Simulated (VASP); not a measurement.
# Where the bands of ZnSe and ZnS lie beside each other

The map shows the density of states layer by layer in a superlattice of ZnSe and ZnS, 24 atoms joined at (110) planes. Computed with LDA in VASP (a plane-wave cutoff of 420 eV and 6 × 4 × 1 k-points). The diagram gives the band edges of the two bulk crystals, lined up by the potentials at the atomic cores on either side of the contact; the numbers are gaps in eV. For HSE06 the line-up is the same and the bulk edges are recomputed.

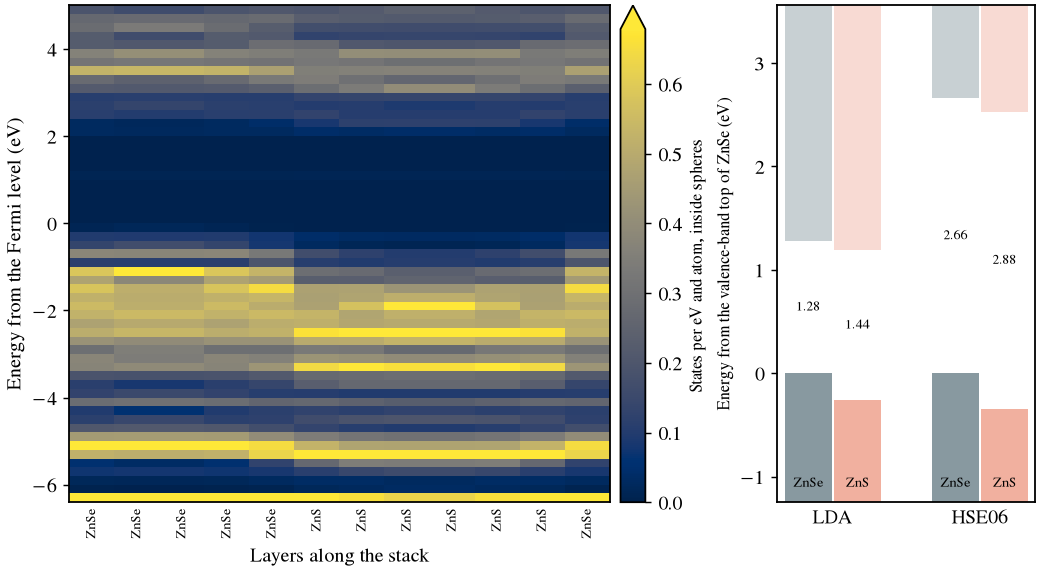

LDA puts the valence-band top of ZnS 0.26 eV below that of ZnSe and its conduction-band bottom 0.09 eV below. HSE06 puts the valence-band top of ZnS 0.35 eV below that of ZnSe and its conduction-band bottom 0.13 eV below. Where a computed gap is too small, the real conduction edge lies higher than drawn, which can change the order of the edges. The superlattice itself has a gap of 1.29 eV; its lowest empty states are too few to show in the map. Both share the in-plane lattice of ZnSe, so ZnS is strained, which shifts its edges. Spin–orbit coupling is left out.

Run time: 5.3 min on 4 MPI ranks of AMD EPYC 7R43 (Zen 3), shared host (VASP, SCF and DOS, LDA, Zn2SeS, 24 atoms, k-mesh 6×4×1, cutoff 420 eV).
